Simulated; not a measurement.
## Electronic structure of C2H2Ga (SMILES [CH]1=[CH][Ga]1) (doublet) in real space

Input file:

```
crystal:
  periodic: [false, false, false]
  atoms:
    - {symbol: C, position_ang: [-0.218917, -0.595319, -0.973215]}
    - {symbol: C, position_ang: [0.363796, 0.480331, -1.268466]}
    - {symbol: Ga, position_ang: [1.592031, -0.459210, 0.408291]}
    - {symbol: H, position_ang: [0.428453, 1.379380, -1.861307]}
    - {symbol: H, position_ang: [-1.021833, -1.299621, -1.125191]}
basis:
  gaussian:
    orbitals: def2-TZVPD
magnetization:
  spin_polarized: true
  initial_magnetization: 1
output: {forces: true, orbitals: {seedname: orbitals}}
hamiltonian:
  xc: {name: PBE0}
```

Command:

```sh
dft run input.yaml --threads 2 --pin off --max-ram 4350MiB --events-out events.jsonl --progress --plain --runs-dir runs
```

Geometry: B3LYP-D3(BJ)/6-311G**.

Theory: isolated molecule in a Gaussian basis; Kohn-Sham density functional theory, functional PBE0.

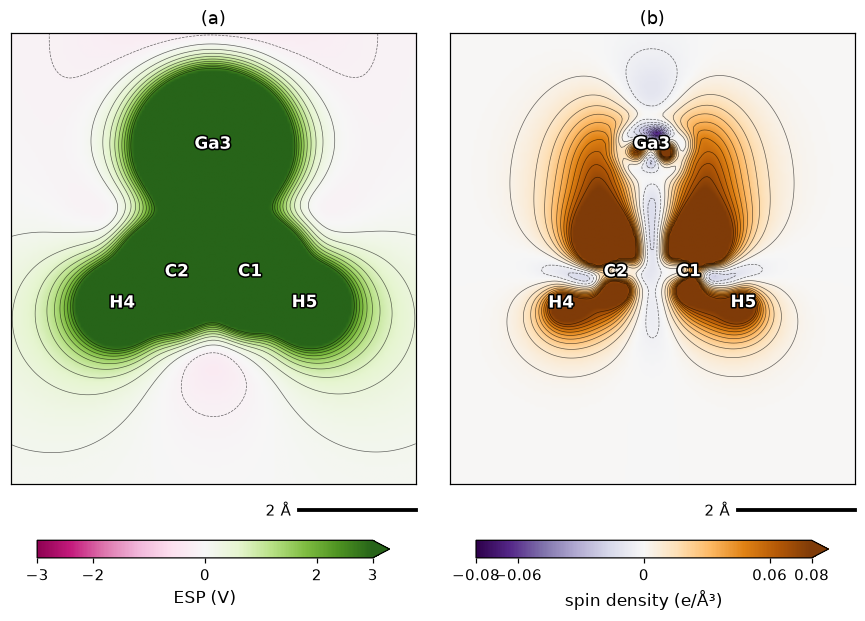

Figure 1. (a) electrostatic potential; (b) spin density (α minus β) on the molecular plane.

> Read the bonding off the picture.

The section cuts through C, Ga and H sites.
The unpaired spin (1 electron) lies mostly on Ga3 (about 0.4), C1 (about 0.3) and C2 (about 0.3), in electrons by Hirshfeld's partition.
In this plane, outside the dense part of the molecule, the potential is most negative (−0.3 V) near C1 and C2.

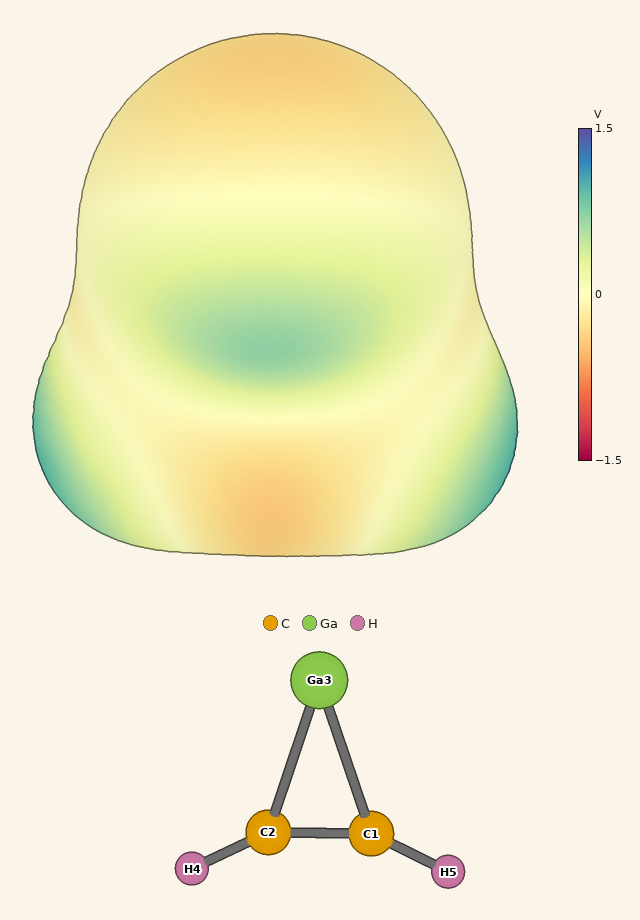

Figure 2. The electrostatic potential painted on the density surface at 0.001 e/bohr³, seen at a tilt; the colour scale runs from red (negative) to blue (positive). The bare structure is drawn below in the same view.

> Describe the electrostatic potential map.

The most negative region (about −0.4 V) lies over the π face of C1 and C2, the most positive (about +1.0 V) over H4 and H5.

> How polar is the molecule by this calculation?

Its dipole moment is 0.83 D.

The run behind this (5 atoms in its input) took 5.1 s on 2 threads of AMD EPYC 7R43 (Zen 3). The host was shared, and the program was a development build.
